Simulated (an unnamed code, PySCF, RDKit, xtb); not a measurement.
**Which structure has the formula ZnNH2OF?**

Given the formula ZnNH2OF and nothing else, which arrangement of the atoms is the most stable in the gas at 298.15 K, and what are its properties?

Plan: many cheap relaxations first (GFN2-xTB), then density-functional screening, relaxation at B3LYP/6-31G*, vibrations and a final energy. The numbers are computed, not measured.

7 further runs of the same task are left out: 7 set aside as unsound or not needed.

## (1) Drawing up candidates

All bonding patterns within simple valence rules are listed by program: one Lewis structure each, at most two rings and one unusual centre or charged pair. O–O, O–halogen and N–halogen bonds and N–N–N chains are not drawn. That gives 7 candidates.

```tsv
label	SMILES	spin
c029	O=[NH+][ZnH-][F]	singlet
c071	[F][Zn-]1[NH2+][O]1	singlet
c242	N=[O+][ZnH-][F]	singlet
c267	O[NH][Zn][F]	singlet
c269	N[O][Zn][F]	singlet
c588	[F][Zn-]1[NH][OH+]1	singlet
c690	[O-][NH2+][Zn][F]	singlet
```

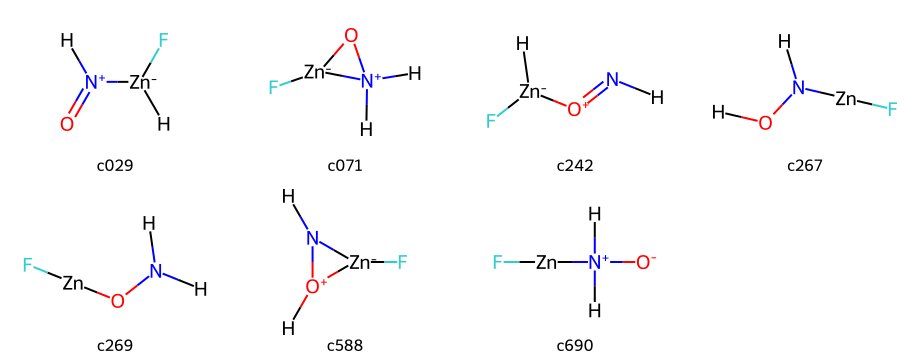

Structural formulas of the candidates.

Candidates are built by distance geometry, with a force field where one applies, in up to four conformers (letters a to d). 8 starts with atoms placed at random are added, to find patterns that the rules miss.

## (2) Cheap relaxation of all starts

All 15 starts are relaxed the same way. One of them, c267a (enumerated, embedded by distance geometry and UFF), in full:

start.xyz reads:

```xyz
6
c267a
F      2.900241     1.395421     0.743817
N      1.383418    -0.467773     0.555053
O      1.708043    -1.805803     0.693990
Zn     1.552720     0.800729     1.751174
H      2.720613    -1.779251     0.910557
H      0.361002    -0.470237     0.353562
```

Launch:

```bash
xtb start.xyz --gfn 2 --opt
```

Standard output, shortened:

```text
* xtb version 6.7.1
[...]
          :  # basis functions                  18          :
[...]
          :  # electrons                        22          :
[...]
          :  Hamiltonian                  GFN2-xTB          :
[...]
          :  net charge                          0          :
          :  unpaired electrons                  0          :
[...]
   *** convergence criteria satisfied after 14 iterations ***
[...]
   *** GEOMETRY OPTIMIZATION CONVERGED AFTER 21 ITERATIONS ***
[...]
   *** convergence criteria satisfied after 3 iterations ***
[...]
         ::                     SUMMARY                     ::
         :::::::::::::::::::::::::::::::::::::::::::::::::::::
         :: total energy             -13.246081202789 Eh    ::
         :: gradient norm              0.000641161748 Eh/a0 ::
         :: HOMO-LUMO gap              2.170285996893 eV    ::
         ::.................................................::
         :: SCC energy               -13.285742362268 Eh    ::
         :: -> isotropic ES            0.091118273522 Eh    ::
         :: -> anisotropic ES         -0.003229842521 Eh    ::
         :: -> anisotropic XC          0.004992326804 Eh    ::
         :: -> dispersion             -0.002231265076 Eh    ::
         :: repulsion energy           0.039661159479 Eh    ::
         :: add. restraining           0.000000000000 Eh    ::
         :: total charge              -0.000000000000 e     ::
         :::::::::::::::::::::::::::::::::::::::::::::::::::::
[...]
        11        2.0000           -0.4108628             -11.1801 (HOMO)
        12                         -0.3311063              -9.0099 (LUMO)
[...]
     #   Z          covCN         q      C6AA      α(0)
     1   9          0.674    -0.366    13.122     4.276
     2   7          2.549    -0.176    24.846     7.403
     3   8          1.773    -0.306    19.086     5.899
     4  30          1.508     0.309   121.446    21.527
     5   1          0.804     0.343     0.605     1.222
     6   1          0.860     0.197     1.120     1.658
[...]
     #   Z sym  total        # sym  WBO       # sym  WBO       # sym  WBO
 ---------------------------------------------------------------------------
     1   9      1.069 --     4      0.828     2      0.215
     2   7      3.107 --     3      1.045     6      0.940     4      0.907
                             1      0.215
     3   8      2.121 --     2      1.045     5      0.873     4      0.179
     4  30      1.928 --     2      0.907     1      0.828     3      0.179
     5   1      0.882 --     3      0.873
     6   1      0.961 --     2      0.940
 ---------------------------------------------------------------------------
[...]
molecular dipole:
                 x           y           z       tot (Debye)
 q only:       -0.996      -0.334      -0.374
   full:       -1.164      -0.036      -0.095       2.969
molecular quadrupole (traceless):
[...]
          | TOTAL ENERGY              -13.246081202789 Eh   |
          | GRADIENT NORM               0.000641161748 Eh/α |
          | HOMO-LUMO GAP               2.170285996893 eV   |
           -------------------------------------------------
[...]
```

## (3) Distinct minima at GFN2-xTB

13 of the 15 relaxations converged; 4 ended on a minimum already found. 9 distinct structures remain:

```tsv
label	start	SMILES after	spin	energy (kcal/mol)	note
c269a	drawn	N[O][Zn][F]	singlet	0.0	
c394	random and drawn	O[NH][Zn][F]	singlet	0.9	
c690a	drawn	N[O][Zn][F]	singlet	1.4	bonds changed
c106	random and drawn	[O][NH][ZnH][F] ‡	singlet	20.5	
c107	random	[NH][O][ZnH][F] ‡	singlet	22.1	
c453	random	[F][ZnH].[NH][O] ‡	singlet	22.4	loosely bound
c926	random	[OH][N]([F])[ZnH] ‡	singlet	40.0	
c978	random	[FH].[OH][N][Zn] ‡	singlet	52.7	fell apart
c760	random	[N][Zn]([OH2])[F] ‡	singlet	81.8
```

‡ marks the bonded skeleton alone, with all bonds drawn single: no Lewis structure was assigned that passes a check against the bond lengths.

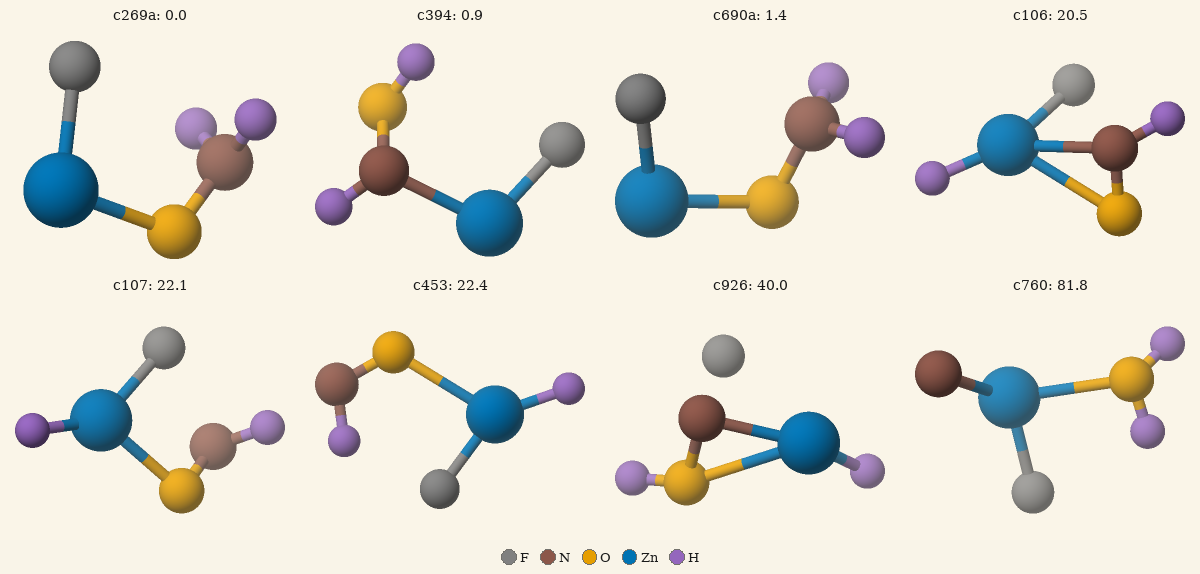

The 8 lowest minima that did not fall apart, with their GFN2-xTB energies in kcal/mol.

## (4) Screening with a density functional

A choice of the minima (the low ones first, few conformers of a pattern, up to a cap) and the lowest that fell apart get a single point at r2SCAN-D4/def2-SVP on the tight-binding geometry, and one at HF/STO-3G for comparison. The lowest singlets are also tried as triplets at the same geometry (label ending in t). The first, c269a:

input.yaml reads:

```yaml
crystal:
  periodic: [false, false, false]
  atoms:
    - {symbol: F, position_ang: [0.626027, 0.073547, -1.098286]}
    - {symbol: N, position_ang: [-0.653354, 1.155591, -3.283132]}
    - {symbol: O, position_ang: [0.305838, 0.451891, -3.860483]}
    - {symbol: Zn, position_ang: [1.441045, -0.461589, -2.606446]}
    - {symbol: H, position_ang: [-1.373686, 0.609474, -2.815435]}
    - {symbol: H, position_ang: [-0.343055, 1.977338, -2.769609]}
basis:
  gaussian:
    orbitals: def2-SVP
hamiltonian:
  xc: {name: r2SCAN}
  dispersion: d4
scf:
  lower_state_search: off
```

Launch:

```bash
dft run input.yaml --threads 1 --pin off --max-ram 2610MiB --events-out events.jsonl --progress --plain --runs-dir runs
```

Standard output, shortened:

```text
Warning: RAYON_NUM_THREADS=1 ignored (pool sized by the plan → 1); use --threads N
Functional definition: r2SCAN
  name "r2SCAN"
[...]
937 factors; their error is unknown
[...]
mean field -54688.81796137 eV, -2009.7769906681 hartree, gradient 2.1e-6 eV, S^2 0.000000; 0 other end points of the search recorded, 0 dependent functions left out
reference -54688.81797692 eV, -2009.7769912395 hartree; 28, 28 occupied and 55, 55 virtual orbitals, 937 factors
Total energy: -54688.83809850 eV, -2009.7777306940 hartree
Checks for a lower state left out: stability, starts, cluster_reference, orbital_swaps, neighbouring_geometries, increment
```

Run time: 2.4 s. Hardware: 1 thread of Arm Neoverse V1, shared host.

Relative energies in kcal/mol, each column from its lowest structure that stays in one piece:

```tsv
label	SMILES	spin	GFN2-xTB	HF/STO-3G	r2SCAN-D4/def2-SVP
c394	O[NH][Zn][F]	singlet	0.9	2.5	0.0
c269a	N[O][Zn][F]	singlet	0.0	12.7	4.5
c690a	N[O][Zn][F]	singlet	1.4	0.0	5.2
c453	[F][ZnH].[NH][O] ‡	singlet	22.4	117.8	7.0
c106	[O][NH][ZnH][F] ‡	singlet	20.5	150.7	14.4
c269at	N[O][Zn][F]	triplet	–	–	14.9
c107	[NH][O][ZnH][F] ‡	singlet	22.1	143.5	21.8
c394t	O[NH][Zn][F]	triplet	–	–	34.3
c978	[FH].[OH][N][Zn] ‡	singlet	52.7	69.2	51.5
```

‡ marks the bonded skeleton alone, with all bonds drawn single: no Lewis structure was assigned that passes a check against the bond lengths.

## (5) Refinement at B3LYP/6-31G*

6 candidates are relaxed at B3LYP/6-31G* (chosen among the lowest in one piece, with other spins of them). The first, c394:

input.yaml reads:

```yaml
basis:
  gaussian: {orbitals: 6-31G_st_-spherical.json}
crystal:
  periodic: [false, false, false]
  atoms:
    - {symbol: F, position_ang: [-0.349138, 0.125864, -2.607032]}
    - {symbol: "N", position_ang: [-0.069861, -0.556618, 0.263311]}
    - {symbol: O, position_ang: [1.234636, -0.233239, -0.136003]}
    - {symbol: Zn, position_ang: [-1.134712, 0.336155, -1.063705]}
    - {symbol: H, position_ang: [-0.146474, -0.156713, 1.197765]}
    - {symbol: H, position_ang: [1.455400, -0.845019, -0.856505]}
hamiltonian: {xc: {name: B3LYP}}
scf: {lower_state_search: "off"}
relax: {f_tol: 0.003}
```

The basis set 6-31G* is read from a file made from the Basis Set Exchange's data (not shown).

Launch:

```bash
dft run input.yaml --threads 1 --pin off --max-ram 2610MiB --events-out events.jsonl --progress --plain --runs-dir runs
```

Standard output, shortened:

```text
Warning: RAYON_NUM_THREADS=1 ignored (pool sized by the plan → 1); use --threads N
[...]
Functional definition: B3LYP
  name "B3LYP"
[...]
854 factors; integrals over basis functions are off by at most 3.5e-4 eV
[...]
mean field -54696.40837704 eV, -2010.0559332991 hartree, gradient 4.8e-6 eV, S^2 0.000000; 0 other end points of the search recorded, 0 dependent functions left out
[...]
reference -54696.40860057 eV, -2010.0559415137 hartree; 28, 28 occupied and 52, 52 virtual orbitals, 854 factors
relax step   1: F+E_penalty+E_count = -54696.40837704 eV  Δ(F+E_penalty+E_count) = +0.000e0 eV  max|allowed force component| = 1.458e0 eV/Å  Δτ_max = 0.0000 Å  (17 SCF iters, accepted)
[...]
relax step   5: F+E_penalty+E_count = -54697.24891406 eV  Δ(F+E_penalty+E_count) = -1.921e-1 eV  max|allowed force component| = 5.075e-1 eV/Å  Δτ_max = 0.1995 Å  (20 SCF iters, accepted)
[...]
relax step  17: F+E_penalty+E_count = -54697.37633783 eV  Δ(F+E_penalty+E_count) = -4.561e-7 eV  max|allowed force component| = 4.837e-4 eV/Å  Δτ_max = 0.0002 Å  (9 SCF iters, accepted)
Total energy: -54697.37657779 eV, -2010.0915140204 hartree
Atom 0 at    -1.312975     0.588121    -2.928552 Å, force     0.000118    -0.000186     0.000058 eV/Å
Atom 1 at     0.001571    -0.561994     0.129229 Å, force     0.000006     0.000102     0.000321 eV/Å
Atom 2 at     1.426676    -0.253033    -0.055735 Å, force     0.000484    -0.000465    -0.000055 eV/Å
Atom 3 at    -0.726462     0.141279    -1.380134 Å, force    -0.000150     0.000272    -0.000166 eV/Å
Atom 4 at    -0.233270    -0.112230     1.014440 Å, force    -0.000292    -0.000122     0.000065 eV/Å
Atom 5 at     1.834312    -1.131713     0.018583 Å, force    -0.000166     0.000399    -0.000223 eV/Å
Dipole moment:     0.060519    -0.154758     0.442055 e Å
Checks for a lower state left out: stability, starts, cluster_reference, orbital_swaps, neighbouring_geometries, increment
```

Wall time 55 s (1 thread of Arm Neoverse V1, shared host).

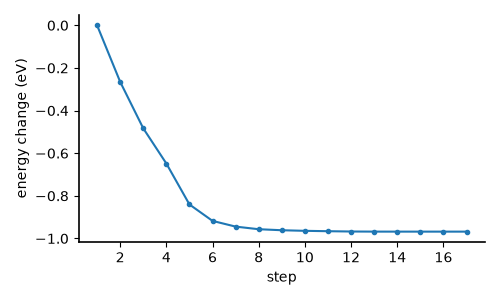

Energy along the run, all evaluated steps.

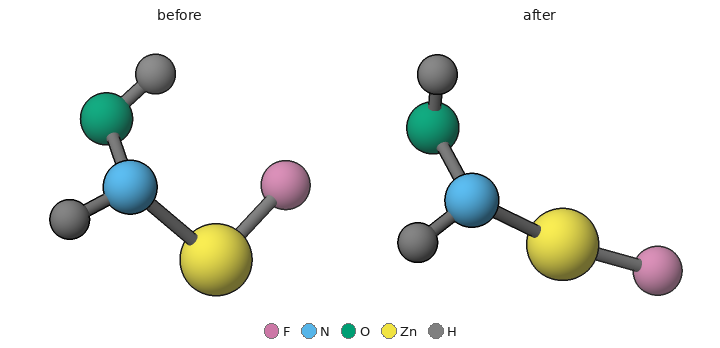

Before and after, at one scale.

After the run. Bond lengths: N2–O3 1.470 Å, F1–Zn4 1.715 Å, N2–Zn4 1.817 Å, N2–H5 1.020 Å, O3–H6 0.971 Å. Angles: O3–N2–Zn4 101.7°, F1–Zn4–N2 171.0°, N2–O3–H6 102.0°, O3–N2–H5 103.9°, Zn4–N2–H5 117.2°.

## (6) Ranking at B3LYP/6-31G*

```tsv
label	spin	r2SCAN-D4/def2-SVP (kcal/mol)	B3LYP/6-31G*, relaxed (kcal/mol)	time
c690a	singlet	5.2	0.0	40 s
c269a	singlet	4.5	10.4	50 s
c394	singlet	0.0	11.4	55 s
c453	singlet	7.0	35.4	33 s
c269at	triplet	14.9	36.8	1.8 min
c106	singlet	14.4	36.9	50 s
```

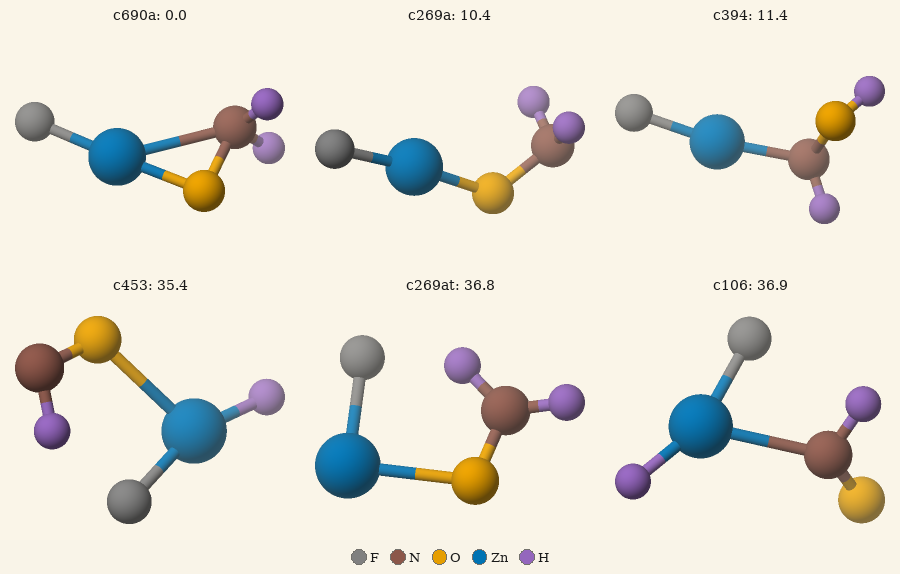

The relaxed structures, with energies at B3LYP/6-31G* in kcal/mol.

## (7) Are they minima? Harmonic frequencies

The lowest few in one piece go on as finalists (c453, c269at, c106 drop out). Harmonic vibrations at B3LYP/6-31G* test each finalist and give the zero-point energy and the thermal terms. The first, c690a:

input.yaml reads:

```yaml
crystal:
  periodic: [false, false, false]
  atoms:
    - {symbol: F, position_ang: [-0.167452, 1.947422, -1.699350]}
    - {symbol: N, position_ang: [2.562073, -0.521253, -2.286139]}
    - {symbol: O, position_ang: [1.306897, -1.214914, -1.936187]}
    - {symbol: Zn, position_ang: [0.530093, 0.383423, -1.808434]}
    - {symbol: H, position_ang: [3.243864, -0.859782, -1.604045]}
    - {symbol: H, position_ang: [2.842502, -0.928850, -3.180520]}
basis:
  gaussian:
    orbitals: 6-31G_st_-spherical.json
magnetization:
  spin_polarized: false
  initial_magnetization: 0
hamiltonian:
  xc: {name: B3LYP}
scf:
  lower_state_search: "off"
phonons: {}
```

The basis set 6-31G* is read from a file made from the Basis Set Exchange's data (not shown).

Launch:

```bash
dft run input.yaml --threads 1 --pin off --max-ram 2610MiB --events-out events.jsonl --progress --plain --runs-dir runs
```

Standard output, shortened:

```text
Warning: RAYON_NUM_THREADS=1 ignored (pool sized by the plan → 1); use --threads N
[... 2 set-up lines as earlier in the session ...]
[...]
849 factors; integrals over basis functions are off by at most 3.6e-4 eV
[...]
mean field -54697.87041671 eV, -2010.1096622660 hartree, gradient 2.4e-6 eV, S^2 0.000000; 0 other end points of the search recorded, 0 dependent functions left out
[...]
reference -54697.87065839 eV, -2010.1096711475 hartree; 28, 28 occupied and 52, 52 virtual orbitals, 849 factors
[...]
849 factors; integrals over basis functions are off by at most 3.6e-4 eV
mean field -54697.87040073 eV, -2010.1096616788 hartree, gradient 1.6e-6 eV, S^2 0.000000; 0 other end points of the search recorded, 0 dependent functions left out
[...]
reference -54697.87064240 eV, -2010.1096705598 hartree; 28, 28 occupied and 52, 52 virtual orbitals, 849 factors
[...]
reference -54697.87055447 eV, -2010.1096673283 hartree; 28, 28 occupied and 52, 52 virtual orbitals, 849 factors
Total energy: -54697.87065839 eV, -2010.1096711475 hartree
Atom 0 at    -0.167452     1.947422    -1.699350 Å, force     0.000045     0.000698    -0.000044 eV/Å
Atom 1 at     2.562073    -0.521253    -2.286139 Å, force    -0.002387     0.000222     0.000602 eV/Å
Atom 2 at     1.306897    -1.214914    -1.936187 Å, force     0.000922     0.001469    -0.000301 eV/Å
Atom 3 at     0.530093     0.383423    -1.808434 Å, force     0.000144    -0.001602     0.000035 eV/Å
Atom 4 at     3.243864    -0.859782    -1.604045 Å, force     0.000705    -0.000384     0.000106 eV/Å
Atom 5 at     2.842502    -0.928850    -3.180520 Å, force     0.000571    -0.000404    -0.000399 eV/Å
Dipole moment:     0.421282    -0.325354    -0.093005 e Å
Vibrations: 129.75 135.88 187.90 376.03 610.07 775.03 888.82 1216.05 1269.19 1671.03 3413.95 3504.95 cm⁻¹, zero-point energy 0.878964 eV
Checks for a lower state left out: stability, starts, cluster_reference, orbital_swaps, neighbouring_geometries, increment
```

It took 93 s on 1 thread of Arm Neoverse V1, shared host.

## (8) Thermal terms of the finalists

At 298.15 K and 1 atm, ideal gas, rigid rotor and harmonic oscillator:

```tsv
label	SMILES	spin	point group	lowest mode (cm⁻¹)	zero-point (kcal/mol)	G − E (kcal/mol)
c690a	[NH2][O][Zn][F] ‡	singlet	Cs	130	20.3	1.9
c269a	N[O][Zn][F]	singlet	Cs	74	20.0	1.2
c394	O[NH][Zn][F]	singlet	C1	63	19.6	0.5
```

Chiral structures get −RT ln 2 for their mirror image.

‡ marks the bonded skeleton alone, with all bonds drawn single: no Lewis structure was assigned that passes a check against the bond lengths.

## (9) Last filter: a higher level

Each finalist gets a single point at CCSD(T)/def2-TZVP.

c690a, CCSD(T)/def2-TZVP:

input.yaml, as its differences from that of step 7:

```diff
@@ -11,10 +11,5 @@
   gaussian:
-    orbitals: 6-31G_st_-spherical.json
-magnetization:
-  spin_polarized: false
-  initial_magnetization: 0
-hamiltonian:
-  xc: {name: B3LYP}
-scf:
-  lower_state_search: "off"
-phonons: {}
+    orbitals: def2-TZVP
+correlation:
+  method: ccsd_t
+  frozen_orbitals: {"N": 1, H: 0, F: 1, Zn: 5, O: 1}
```

Launch:

```bash
dft run input.yaml --threads 1 --pin off --max-ram 2610MiB --events-out events.jsonl --progress --plain --runs-dir runs
```

Standard output, shortened:

```text
Warning: RAYON_NUM_THREADS=1 ignored (pool sized by the plan → 1); use --threads N
Functional definition: HF
  name "HF"
[...]
1120 factors; integrals over basis functions are off by at most 1.0e-3 eV
[...]
mean field -54634.67056693 eV, -2007.7871106249 hartree, gradient 5.2e-6 eV, S^2 0.000000; 0 other end points of the search recorded, 0 dependent functions left out
8 core orbitals not correlated: weight in the atoms' cores, before any rotation towards them, 1.000 or more for the frozen orbitals, at most 0.000 for the correlated occupied ones
reference -54634.67056693 eV, -2007.7871106249 hartree; 20, 20 occupied and 125, 125 virtual orbitals, 1120 factors
second order -37.36979185 eV of doubles, -0.00000000 eV of singles
cycle   1  -33.79934169 eV  change     3.6e0 eV  update   1.7e-1
[...]
cycle  12  -35.37114291 eV  change   -1.1e-5 eV  update   1.5e-5
perturbative correction -1.01263864 eV, -0.0372137835 hartree
Total energy: -54671.05434847 eV, -2009.1241899348 hartree
```

It took 2.4 min on 1 thread of Arm Neoverse V1, shared host; peak memory 1.4 GiB.

## (10) c269a at CCSD(T)/def2-TZVP

input.yaml reads:

```yaml
crystal:
  periodic: [false, false, false]
  atoms:
    - symbol: F
      position_ang: [1.680826, -0.745104, -0.622070]
    - symbol: "N"
      position_ang: [-0.801950, 1.291770, -3.722905]
    - symbol: O
      position_ang: [0.334602, 0.417634, -3.602747]
    - symbol: Zn
      position_ang: [0.962695, -0.132008, -2.051234]
    - symbol: H
      position_ang: [-1.583639, 0.836900, -3.246086]
    - symbol: H
      position_ang: [-0.589718, 2.137059, -3.188349]
basis:
  gaussian: {orbitals: def2-TZVP}
correlation: {method: ccsd_t, frozen_orbitals: {"N": 1, H: 0, F: 1, Zn: 5, O: 1}}
```

Launch:

```bash
dft run input.yaml --threads 1 --pin off --max-ram 2610MiB --events-out events.jsonl --progress --plain --runs-dir runs
```

Standard output, shortened:

```text
Warning: RAYON_NUM_THREADS=1 ignored (pool sized by the plan → 1); use --threads N
[... 2 set-up lines as earlier in the session ...]
[...]
1120 factors; integrals over basis functions are off by at most 1.1e-3 eV
[...]
mean field -54634.36100377 eV, -2007.7757343887 hartree, gradient 5.5e-6 eV, S^2 0.000000; 0 other end points of the search recorded, 0 dependent functions left out
8 core orbitals not correlated: weight in the atoms' cores, before any rotation towards them, 1.000 or more for the frozen orbitals, at most 0.000 for the correlated occupied ones
reference -54634.36100377 eV, -2007.7757343887 hartree; 20, 20 occupied and 125, 125 virtual orbitals, 1120 factors
second order -37.32786747 eV of doubles, -0.00000000 eV of singles
cycle   1  -33.73623450 eV  change     3.6e0 eV  update   1.7e-1
[...]
cycle  12  -35.31205659 eV  change   -1.8e-5 eV  update   1.9e-5
perturbative correction -1.00283301 eV, -0.0368534335 hartree
Total energy: -54670.67589337 eV, -2009.1102819664 hartree
```

It took 2.4 min on 1 thread of Arm Neoverse V1, shared host; peak memory 1.4 GiB.

(Continued in part 2 of 2.)
